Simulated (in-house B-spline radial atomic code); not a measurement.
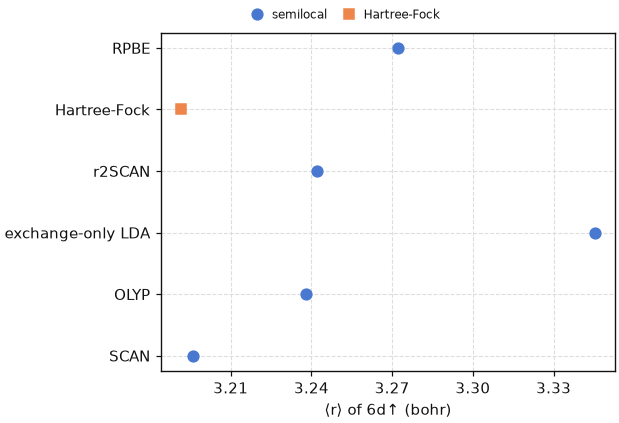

Atomic protactinium (Pa) in the configuration [Rn] 5f2 6d1 7s2 (high spin). All runs are scalar-relativistic, spin-polarised and spherical, computed with an in-house B-spline radial code (spin-free X2C). Hartree-Fock is the average over the configuration. The plot shows the mean radius (bohr) of the 6d up orbital by 6 methods.

**Rank the methods.**

The most compact is Hartree-Fock (3.192) and the most diffuse exchange-only LDA (3.345), a spread of 4.7 %. In order (bohr): Hartree-Fock (3.192), SCAN (3.196), OLYP (3.238), r2SCAN (3.242), RPBE (3.272), exchange-only LDA (3.345).

Time and hardware: 6 timed runs behind this needed 0.21 to 0.92 s of wall time each (median 0.3 s), on one thread (processor not recorded).
